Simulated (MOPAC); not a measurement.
# PO2 (phosphorus dioxide) at RM1

Aim: the vertical ionisation energy of PO2 (phosphorus dioxide) at RM1, from 2 runs. 

Program for the calculation: MOPAC 23.2.5.

17 further runs of the same task are left out: 17 set aside as unsound or not needed.

### 1 The system as given

The species is PO2 (3 atoms), meant as a doublet with charge 0. As SMILES, `[O]P=O`. The shape was relaxed beforehand at RM1.

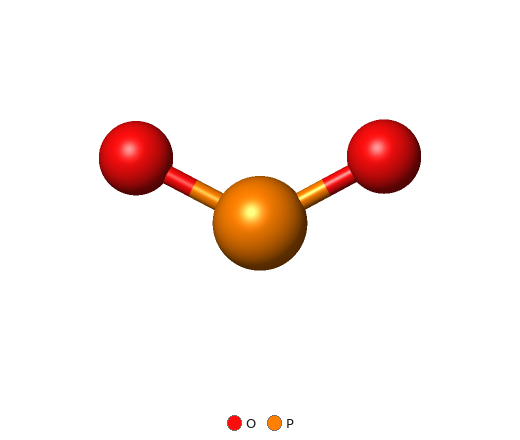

The structure, seen from a chosen angle (oxygen red, phosphorus orange).

### 2 The harmonic vibrations at RM1

The input, mol.mop:

```
RM1 FORCE DOUBLET THERMO AUX(PRECISION=6) T=10M THREADS=1
RM1 frequencies

O      0.333744 1     1.251014 1     0.298814 1
P     -0.410385 1     0.074336 1    -0.214348 1
O      0.088354 1    -1.321129 1    -0.138429 1
```

Started as:

```console
$ mopac mol.mop
```

mol.out (excerpt; [...] marks lines left out):

```text
MOPAC v23.2.5
RM1 CALCULATION RESULTS
[...]
           Empirical Formula: O2 P  =     3 atoms
      MOLECULAR POINT GROUP   :   C2v
[...]
 DIPOLE           X         Y         Z       TOTAL
 POINT-CHG.     2.045    -3.848     0.000     4.357
 HYBRID        -0.512     0.963    -0.000     1.091
 SUM            1.533    -2.885    -0.000     3.267
          GRADIENT NORM =   0.19477
[...]
          ZERO POINT ENERGY       4.912 KCAL/MOL
[...]
 FREQUENCY           304.35         O 1 -- P 2         +50.0% (102.6%)      0.7%
[...]
 FREQUENCY          1433.57         O 1 -- P 2         +50.0% ( 71.2%)     84.2%
[...]
 FREQUENCY          1697.76         O 1 -- P 2         +50.0% ( 77.7%)     92.7%
[...]
   TEMP. (K)   PARTITION FUNCTION   H.O.F.    ENTHALPY  HEAT CAPACITY ENTROPY
                                   KCAL/MOL   CAL/MOLE    CAL/K/MOL  CAL/K/MOL
 298.00  VIB.     0.1300D+01                   265.3869     1.7961     1.4126
         ROT.     0.6182D+04                   888.2803     2.9808    20.3278
         INT.     0.8039D+04                  1153.6672     4.7769    21.7404
         TRA.     0.4831D+27                  1480.4672     4.9680    38.3372
         TOT.                      -66.808    2634.1344     9.7449    60.0776
 200.00  VIB.     0.1126D+01                   109.8856     1.3612     0.7855
         ROT.     0.3399D+04                   596.1613     2.9808    19.1391
[...]
           FORCE CONSTANT IN CARTESIAN COORDINATES (Millidynes/A)
    ATOM   CHEMICAL       X               Y               Z
   NUMBER   SYMBOL  FORCE CONSTANT  FORCE CONSTANT  FORCE CONSTANT
      1       O       15.515638        0.265252        0.000891
      2       P       19.890230       10.804457        0.006723
      3       O        5.217415       10.563475        0.000891
[...]
 * JOB ENDED NORMALLY *
[...]
```

It took 0.08 s on 1 thread of Arm Neoverse N1, shared host.

### 3 The singlet cation: the energy at RM1

The input, job.mop:

```
CHARGE=1 1SCF DISP RM1 AUX(PRECISION=6) THREADS=1
RM1 energy

O      0.333744 +1     1.251014 +1     0.298814 +1
P     -0.410385 +1     0.074336 +1    -0.214348 +1
O      0.088354 +1    -1.321129 +1    -0.138429 +1
```

Started as:

```console
$ mopac job.mop
```

job.out (excerpt; [...] marks lines left out):

```text
MOPAC v23.2.5
RM1 CALCULATION RESULTS
[...]
           Empirical Formula: O2 P  =     3 atoms
      MOLECULAR POINT GROUP   :   C2v
[...]
     SCF FIELD WAS ACHIEVED
[...]
                              SUM =        154.63490 KCAL/MOL = FINAL HEAT OF FORMATION
          TOTAL ENERGY            =       -748.99735 EV
          ELECTRONIC ENERGY       =      -1407.25838 EV
          CORE-CORE REPULSION     =        658.26102 EV
          COSMO AREA              =         74.62 SQUARE ANGSTROMS
          COSMO VOLUME            =         56.53 CUBIC ANGSTROMS
          IONIZATION POTENTIAL    =         19.126275 EV
          HOMO LUMO ENERGIES (EV) =        -19.126 -9.396
          NO. OF FILLED LEVELS    =          8
          MOLECULAR WEIGHT        =         62.9726         POINT GROUP:  C2v
[...]
                             CARTESIAN COORDINATES
   1    O        0.333744000     1.251014000     0.298814000
   2    P       -0.410385000     0.074336000    -0.214348000
   3    O        0.088354000    -1.321129000    -0.138429000
           Empirical Formula: O2 P  =     3 atoms
      MOLECULAR POINT GROUP   :   C2v
[...]
              NET ATOMIC CHARGES AND DIPOLE CONTRIBUTIONS
  ATOM NO.   TYPE          CHARGE      No. of ELECS.   s-Pop       p-Pop
    1          O          -0.504984        6.5050     1.94688     4.55810
    2          P           2.009960        2.9900     1.22209     1.76795
    3          O          -0.504976        6.5050     1.94690     4.55808
 DIPOLE           X         Y         Z       TOTAL
 POINT-CHG.    -4.531     0.798    -2.148     5.078
 HYBRID         0.018    -0.003     0.009     0.020
 SUM           -4.513     0.795    -2.139     5.057
[...]
 * JOB ENDED NORMALLY *
[...]
```

Wall time 0.04 s (1 thread of Arm Neoverse N1, shared host).

### 4 What came out

At RM1:

| quantity | value |
| --- | --- |
| run 2, RM1: heat of formation | -66.8 kcal/mol |
| run 2, RM1: lowest harmonic wavenumber | 304 cm⁻¹ |
| run 2, RM1: highest harmonic wavenumber | 1698 cm⁻¹ |
| run 2, RM1: zero-point energy | 20.5 kJ/mol |
| singlet cation: total energy | -27.52514 Eh |
| singlet cation: HOMO energy | -19.13 eV |
| singlet cation: LUMO energy | -9.40 eV |
| singlet cation: HOMO–LUMO gap | 9.73 eV |
| singlet cation: heat of formation | 154.6 kcal/mol |
| vertical ionisation energy (to the singlet cation) | 9.603 eV |

What this shows: Removing an electron at fixed nuclei costs 9.60 eV (927 kJ/mol). Only the singlet of the ionised species was computed; a triplet could lie lower. All 3 modes (run 2, RM1) are real, so the shape is a minimum at this level.
